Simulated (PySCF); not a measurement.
# C$_{3}$H$_{8}$Si: saddle-point search

C$_{3}$H$_{8}$Si, computed with PBE0-D3(BJ)/def2-SVP saddle search from the GFN2-xTB point and Hessian, gas phase (PySCF 2.14.0).

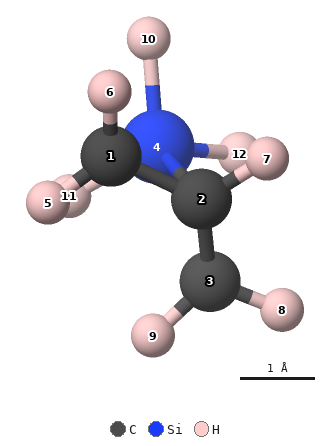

*The input geometry (ball-and-stick view, seen at an oblique angle; atoms are numbered from 1 in the order of the input).*

Bond lengths as drawn: C–C 1.40 Å, C–H 1.08 Å, C–Si 2.08 Å and H–Si 1.44 to 1.49 Å.

## Key numbers

| quantity | value |
| --- | --- |
| outcome | converged |
| total energy | −408.075238 hartree |
| hardware | 1 CPU thread, shared host |
| wall time | 32 s |
| peak memory | 0.52 GiB |

## Input file
```
{"job": {"xc": "PBE0", "basis": "def2-SVP", "kind": "refine"}, "charge": 0, "multiplicity": 1}
C      1.240399     0.212163    -0.606137
C      0.652673    -0.530449     0.423746
C     -0.178763     0.055821     1.384149
Si    -0.985408     0.079800    -0.696529
H      1.541383     1.226741    -0.403306
H      1.848976    -0.303298    -1.330543
H      0.663649    -1.609366     0.346848
H     -0.623077    -0.575540     2.135666
H      0.035868     1.060966     1.707705
H     -0.895047    -0.497146    -2.062225
H     -1.100647     1.519164    -0.666166
H     -2.200005    -0.638854    -0.233207
```

The first line tells a small driver script what to run in PySCF; the rest is the geometry in Å.

Command:
```bash
OMP_NUM_THREADS=1 python <driver script> task.json out
```

## What the program printed
```
step      E/eV     max force
  0    -11104.14558   0.8079
  1    -11104.28304   0.3035
  2    -11104.29190   0.0929
  3    -11104.29272   0.0571
  4    -11104.29275   0.0387
  5    -11104.29284   0.0159
  6    -11104.29284   0.0095
```

## Trajectory as extended XYZ (Å, eV, eV/Å), 7 frames, from step=0 to step=6
```
12
Properties=species:S:1:pos:R:3:forces:R:3 step=0 energy=-11104.14558
C     1.2404    0.2122   -0.6061    0.4660  -0.3490   0.2310
C     0.6527   -0.5304    0.4237    0.0700   0.7020   0.1030
C    -0.1788    0.0558    1.3841    0.3940  -0.3560   0.3280
Si   -0.9854    0.0798   -0.6965    0.2920  -0.6670   0.1590
H     1.5414    1.2267   -0.4033   -0.0780   0.7060   0.0440
H     1.8490   -0.3033   -1.3305    0.0930  -0.2980  -0.5420
H     0.6636   -1.6094    0.3468   -0.1010  -0.6710  -0.1250
H    -0.6231   -0.5755    2.1357   -0.4580  -0.3590   0.2310
H     0.0359    1.0610    1.7077   -0.0370   0.7110  -0.0140
H    -0.8950   -0.4971   -2.0622   -0.0540  -0.0870  -0.5190
H    -1.1006    1.5192   -0.6662   -0.0890   0.8030  -0.0010
H    -2.2000   -0.6389   -0.2332   -0.4990  -0.1360   0.1060
12
Properties=species:S:1:pos:R:3:forces:R:3 step=1 energy=-11104.28304
C     1.3166    0.1983   -0.5863    0.0750   0.2780  -0.0960
C     0.6776   -0.5079    0.4438   -0.0310  -0.2910  -0.0380
C    -0.1344    0.0396    1.4485   -0.0780   0.2580   0.1280
Si   -0.9797    0.0446   -0.6952    0.1210   0.1040   0.0810
H     1.5392    1.2695   -0.4649   -0.0770  -0.2420  -0.0470
H     1.8527   -0.3417   -1.3720   -0.0990   0.0350   0.0780
H     0.6730   -1.6091    0.3545    0.0000   0.0870   0.0070
H    -0.6578   -0.6164    2.1497    0.0360   0.0480  -0.1130
H    -0.0253    1.0983    1.7295   -0.0530  -0.2370  -0.0820
H    -0.9149   -0.4738   -2.1160    0.0340  -0.0280   0.0700
H    -1.0915    1.5241   -0.6582   -0.0010   0.0110   0.0020
H    -2.2555   -0.6255   -0.2334    0.0730  -0.0240   0.0100
12
Properties=species:S:1:pos:R:3:forces:R:3 step=2 energy=-11104.29190
C     1.3096    0.2004   -0.5900    0.0630  -0.0460  -0.0420
C     0.6807   -0.5111    0.4455    0.0040   0.0200   0.0070
C    -0.1410    0.0426    1.4420   -0.0110  -0.0580   0.0660
Si   -0.9649    0.0580   -0.6830   -0.0050  -0.0310  -0.0080
H     1.5368    1.2641   -0.4758   -0.0340  -0.0110   0.0020
H     1.8286   -0.3455   -1.3820   -0.0510   0.0480   0.0610
H     0.6774   -1.6090    0.3578   -0.0210  -0.0020  -0.0150
H    -0.6752   -0.6185    2.1292    0.0360   0.0570  -0.0620
H    -0.0359    1.0925    1.7293   -0.0090  -0.0060  -0.0340
H    -0.8980   -0.4786   -2.0962    0.0100   0.0090   0.0150
H    -1.0871    1.5368   -0.6525    0.0050   0.0070   0.0040
H    -2.2309   -0.6318   -0.2244    0.0130   0.0120   0.0060
12
Properties=species:S:1:pos:R:3:forces:R:3 step=3 energy=-11104.29272
C     1.3093    0.1997   -0.5889    0.0150   0.0400   0.0310
C     0.6820   -0.5145    0.4451    0.0040  -0.0130  -0.0190
C    -0.1386    0.0391    1.4412    0.0070   0.0530   0.0200
Si   -0.9620    0.0570   -0.6815   -0.0040  -0.0010   0.0260
H     1.5257    1.2656   -0.4721   -0.0090  -0.0260  -0.0020
H     1.8274   -0.3387   -1.3823    0.0040  -0.0100  -0.0160
H     0.6737   -1.6123    0.3525    0.0000   0.0040   0.0000
H    -0.6770   -0.6161    2.1262   -0.0050  -0.0060   0.0020
H    -0.0382    1.0928    1.7182   -0.0010  -0.0350  -0.0120
H    -0.8916   -0.4853   -2.0901   -0.0070   0.0000  -0.0140
H    -1.0802    1.5369   -0.6499    0.0000  -0.0080  -0.0080
H    -2.2304   -0.6241   -0.2184   -0.0020   0.0020  -0.0090
12
Properties=species:S:1:pos:R:3:forces:R:3 step=4 energy=-11104.29275
C     1.3083    0.2020   -0.5873    0.0070  -0.0350  -0.0150
C     0.6807   -0.5157    0.4447    0.0060   0.0110   0.0040
C    -0.1354    0.0389    1.4439   -0.0150  -0.0300   0.0090
Si   -0.9607    0.0557   -0.6828   -0.0080   0.0020  -0.0010
H     1.5238    1.2663   -0.4660    0.0020   0.0150  -0.0020
H     1.8260   -0.3341   -1.3838   -0.0080   0.0080   0.0130
H     0.6720   -1.6132    0.3504   -0.0020   0.0000   0.0000
H    -0.6775   -0.6155    2.1278    0.0110   0.0130  -0.0110
H    -0.0333    1.0916    1.7185   -0.0010   0.0130   0.0060
H    -0.8927   -0.4912   -2.0906    0.0000   0.0040  -0.0020
H    -1.0791    1.5352   -0.6555    0.0010   0.0020   0.0000
H    -2.2320   -0.6201   -0.2194    0.0080  -0.0020   0.0000
12
Properties=species:S:1:pos:R:3:forces:R:3 step=5 energy=-11104.29284
C     1.3090    0.1997   -0.5873    0.0070   0.0010  -0.0100
C     0.6807   -0.5153    0.4456   -0.0050   0.0010   0.0100
C    -0.1370    0.0403    1.4433    0.0070  -0.0040   0.0030
Si   -0.9613    0.0562   -0.6821    0.0090   0.0020  -0.0130
H     1.5245    1.2650   -0.4694   -0.0010  -0.0040  -0.0010
H     1.8254   -0.3379   -1.3832   -0.0040   0.0030   0.0060
H     0.6715   -1.6129    0.3527   -0.0010   0.0010   0.0010
H    -0.6769   -0.6137    2.1286   -0.0010   0.0010  -0.0010
H    -0.0342    1.0932    1.7182   -0.0020   0.0010   0.0000
H    -0.8930   -0.4820   -2.0938   -0.0030   0.0020   0.0030
H    -1.0807    1.5356   -0.6521   -0.0030  -0.0010   0.0020
H    -2.2278   -0.6281   -0.2205   -0.0030  -0.0020   0.0010
12
Properties=species:S:1:pos:R:3:forces:R:3 step=6 energy=-11104.29284
C     1.3110    0.1992   -0.5875    0.0010  -0.0050   0.0010
C     0.6815   -0.5148    0.4454    0.0030   0.0040  -0.0030
C    -0.1376    0.0407    1.4422   -0.0040  -0.0070   0.0050
Si   -0.9617    0.0562   -0.6811   -0.0060   0.0000   0.0040
H     1.5258    1.2646   -0.4713    0.0000   0.0010   0.0000
H     1.8267   -0.3396   -1.3828   -0.0010   0.0020   0.0010
H     0.6725   -1.6125    0.3533   -0.0010  -0.0010  -0.0010
H    -0.6778   -0.6138    2.1270    0.0040   0.0050  -0.0030
H    -0.0360    1.0936    1.7175    0.0010   0.0010   0.0000
H    -0.8936   -0.4802   -2.0931    0.0010  -0.0010  -0.0010
H    -1.0821    1.5355   -0.6494    0.0010   0.0000  -0.0020
H    -2.2286   -0.6289   -0.2202    0.0020   0.0010  -0.0020
```

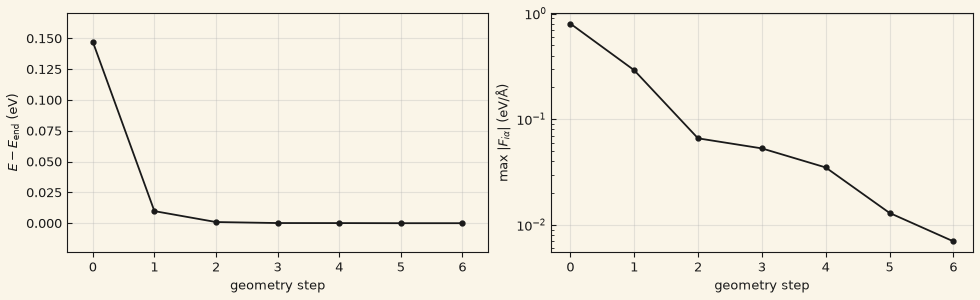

*Progress of the saddle-point search, step by step (steps are counted from 0).*

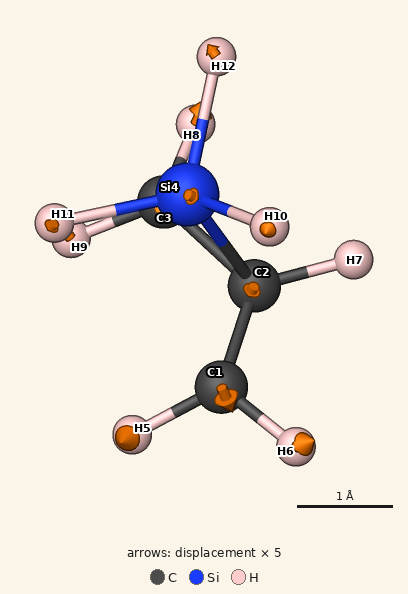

*The starting structure with the displacements as orange arrows, magnified 5 times (ball-and-stick view, seen at an oblique angle). The two geometries are laid on each other by the best rigid fit.*

The energy falls by 0.147 eV in 6 geometry steps. Largest force component: 0.8 eV/Å at the start, 0.007 eV/Å at the end. The largest moves after the best rigid fit, 0.079 Å, are those of H5 and H9. By element the largest moves are H 0.079 Å, C 0.074 Å, Si 0.037 Å. Among the contacts that change: Si4–H11 1.444 → 1.485 Å, Si4–H10 1.485 → 1.512 Å, C2–H7 1.082 → 1.102 Å, C1–H5 1.077 → 1.093 Å. Among the angles that change: C1–C2–C3 122.2° → 125.6°, H5–C1–H6 114.8° → 117.8°, C2–Si4–H10 109.5° → 112.0°. (Atoms are counted from 1 in the order of the input.)

Hardware: one thread of Arm Neoverse V1. The machine was shared with other jobs.
